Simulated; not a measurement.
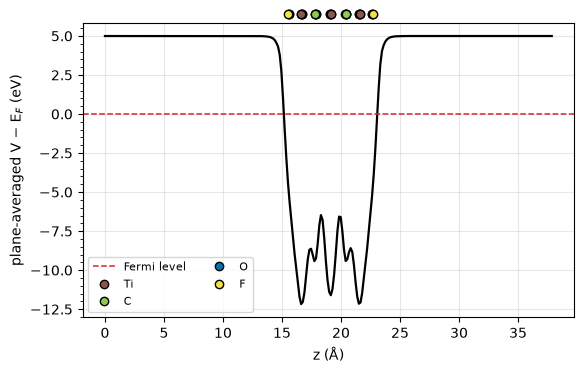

*Ti6C4O2F. Plane average of the electrostatic potential (local pseudopotential plus Hartree) felt by an electron across the slab. Circles mark the heights of the atoms.*

Computed without spin polarisation.

Theory: DFT PBE, scalar-relativistic, plane waves, PAW.

Input file:

```
crystal:
  lattice:
    - [6.1, 0.0, 0.0]
    - [-3.05, 5.2827549631, 0.0]
    - [0.0, 0.0, 25.1]
  atoms:
    - { symbol: Ti, position: [0.0, 0.0, 0.5] }
    - { symbol: C, position: [0.1666666667, 0.3333333333, 0.5490039841] }
    - { symbol: C, position: [0.3333333333, 0.1666666667, 0.4509960159] }
    - { symbol: Ti, position: [0.3333333333, 0.1666666667, 0.5928286853] }
    - { symbol: Ti, position: [0.1666666667, 0.3333333333, 0.4071713147] }
    - { symbol: O, position: [0.0, 0.0, 0.63187251] }
    - { symbol: Ti, position: [0.0, 0.5, 0.5] }
    - { symbol: C, position: [0.1666666667, 0.8333333333, 0.5490039841] }
    - { symbol: C, position: [0.3333333333, 0.6666666667, 0.4509960159] }
    - { symbol: Ti, position: [0.3333333333, 0.6666666667, 0.5928286853] }
    - { symbol: Ti, position: [0.1666666667, 0.8333333333, 0.4071713147] }
    - { symbol: O, position: [0.0, 0.5, 0.63187251] }
    - { symbol: F, position: [0.0, 0.5, 0.3585657371] }
    - { symbol: Ti, position: [0.5, 0.0, 0.5] }
    - { symbol: C, position: [0.6666666667, 0.3333333333, 0.5490039841] }
    - { symbol: C, position: [0.8333333333, 0.1666666667, 0.4509960159] }
    - { symbol: Ti, position: [0.8333333333, 0.1666666667, 0.5928286853] }
    - { symbol: Ti, position: [0.6666666667, 0.3333333333, 0.4071713147] }
    - { symbol: F, position: [0.5, 0.0, 0.6414342629] }
    - { symbol: O, position: [0.5, 0.0, 0.36812749] }
    - { symbol: Ti, position: [0.5, 0.5, 0.5] }
    - { symbol: C, position: [0.6666666667, 0.8333333333, 0.5490039841] }
    - { symbol: C, position: [0.8333333333, 0.6666666667, 0.4509960159] }
    - { symbol: Ti, position: [0.8333333333, 0.6666666667, 0.5928286853] }
    - { symbol: Ti, position: [0.6666666667, 0.8333333333, 0.4071713147] }
    - { symbol: O, position: [0.5, 0.5, 0.36812749] }
  periodic: [true, true, false]
scf:
  occupations: { method: gaussian, width: 0.05 }
  n_extra_bands: 6
output:
  forces: true
  stress: true
  write_density: true
  write_potential: true
  elf: true
  volumetric_format: npy
kpoints:
  mp_grid: { grid: [5, 5, 1] }
hamiltonian:
  xc: pbe
relax:
  f_tol: 0.02
  max_steps: 100
  cell: { stress_2d_tol: 0.1 }
```

Command:

```sh
dft run input.yaml --threads 8 --pin off --max-ram 24576MiB --backend cpu --events-out ev --progress --plain --runs-dir out
```

The fields are those of the relaxed geometry.

Question: How far below the vacuum level is the Fermi level?

Answer: The potential is flat in the vacuum, 4.99 eV above the Fermi level; this is the work function, the same on both faces.

Question: How thick is the slab, and how wide the vacuum?

Answer: The outermost nuclei are 7.3 Å apart, in 7 atomic planes; the rest of the cell's height, 30.7 Å, is vacuum.

Timing: the PBE cell relaxation behind this (26 atoms in its input) needed 81 s (wall time) on 8 threads of AMD EPYC 9R45 (Zen 5), with a peak memory of 6.9 GiB. The host was shared with other jobs. The program was a development build.
